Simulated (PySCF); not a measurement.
**C$_{4}$H$_{4}$: density, localisation and related maps**

| atom | x (Å) | y (Å) | z (Å) |
| --- | --- | --- | --- |
| C | 1.7020 | -0.8885 | -0.1209 |
| C | 0.5402 | -0.2633 | -0.1718 |
| C | -0.5636 | 0.3017 | 0.0157 |
| C | -1.6508 | 0.8843 | 0.3047 |
| H | 1.6801 | -1.7392 | 0.4978 |
| H | 2.5823 | -0.6604 | -0.6356 |
| H | -2.0823 | 1.7534 | -0.2765 |
| H | -2.4277 | 0.3411 | 0.9332 |

Geometry: GFN2-xTB, MD frame at 250 fs, 400 K.

All numbers below come from PBE0/pcSseg-1, SCF density, gas phase, non-relativistic (PySCF 2.14.0).

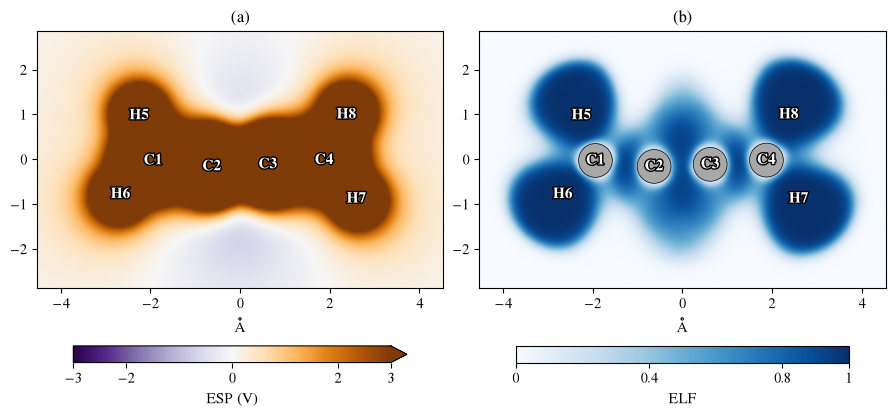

Figure 1. (a) electrostatic potential; (b) electron localisation function on the molecular plane. Grey discs cover the atomic cores in the ELF map.

> What do the fields say about this system?

- The plane passes through C and H nuclei.
- C–C (1.25 Å): the ELF peaks at about 0.90 between the atoms: a multiple bond.
- C–H (1.04 Å): the ELF climbs to about 1 towards the hydrogen, as it does in any bond to H; a covalent bond by its length.
- C–C (1.32 Å): the ELF peaks at about 0.90 between the atoms; a multiple bond.
- In this plane, outside the dense part of the molecule, the potential is most negative (−0.7 V) near C2.

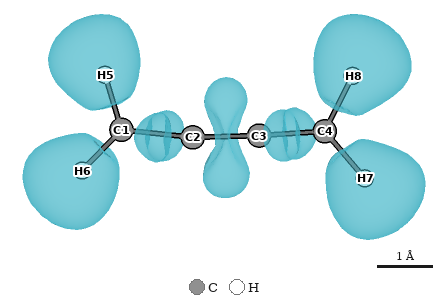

Figure 2. Isosurface of the ELF at 0.8 (cyan), seen at a tilt. Core shells and regions of very low density are left out.

> Where are the electrons localised?

The surface consists of three regions between bonded C–C atoms (shared pairs) and four regions around hydrogen nuclei.

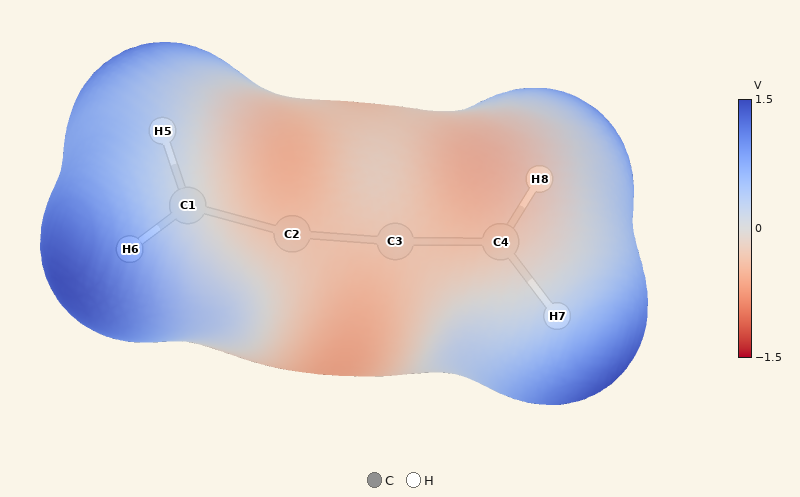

Figure 3. The electrostatic potential painted on the density surface at 0.004 e/bohr³, seen at a tilt; the colour scale runs from red (negative) to blue (positive).

> Describe the electrostatic potential map.

The most negative region (about −0.6 V, or −14 kcal/mol for a unit charge) lies over C2, C3 and C4, the most positive (about +1.4 V, or +32 kcal/mol for a unit charge) over H6 and H7.

Time and hardware: the PBE0/pcSseg-1 NMR shielding run behind this (8 atoms in its input) took 16 s (wall time) on one thread (processor not recorded).
